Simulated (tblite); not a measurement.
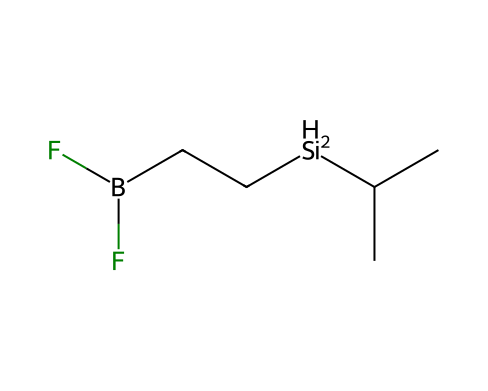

The picture comes from a calculation with tblite.

A structural formula.

> Transcribe the drawing into SMILES.

CC(C)[SiH2]CCB(F)F

> What is the molecular formula?

C5H13BF2Si.

> An optimisation with GFN2-xTB gave a structure of which point group?

C1. Other conformers may differ.

Run time: the GFN2-xTB harmonic vibrations run behind this (22 atoms in its input) took 1.7 s of wall time on one thread of Arm Neoverse N1, with a peak memory of 0.18 GiB. The host was shared, so the time is rough.
